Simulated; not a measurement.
# The potential across Pt(211)

A slab of Pt(211) between vacuum on both sides (r²SCAN, 22 × 10 k-points in the plane). The curve is the electrostatic potential energy of an electron, averaged over planes parallel to the surface; zero is the Fermi level.

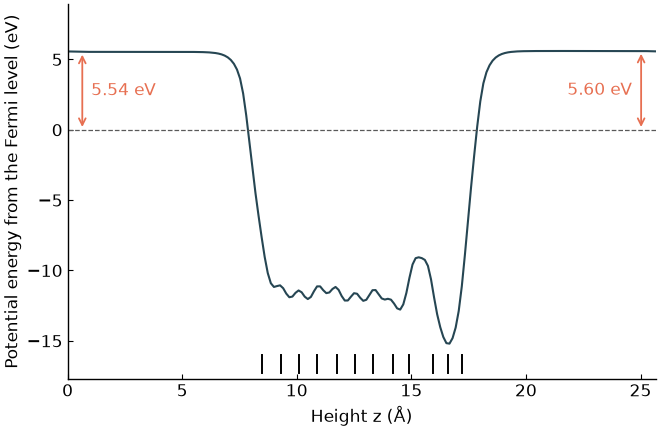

Away from the slab the potential is flat, and its height above the Fermi level is the work function: 5.60 eV on the upper face and 5.54 eV on the lower one. The difference of 0.06 eV is the step that the slab's dipole makes between its two sides. The ticks at the foot mark the 12 atomic layers, 8.7 Å from the first to the last. Near the lower face the layers keep the bulk's spacing, near the upper one they are relaxed. Near the atoms the curve depends on how their cores are smoothed; only its flat parts count here.

Unless a measurement is named, the values are calculated.

Run time: 5 min on 4 threads of AMD EPYC 9R14 (Zen 4), shared host (SCF and DOS, r2SCAN, Pt, 12 atoms, k-mesh 22×10×1, cutoff 500 eV).
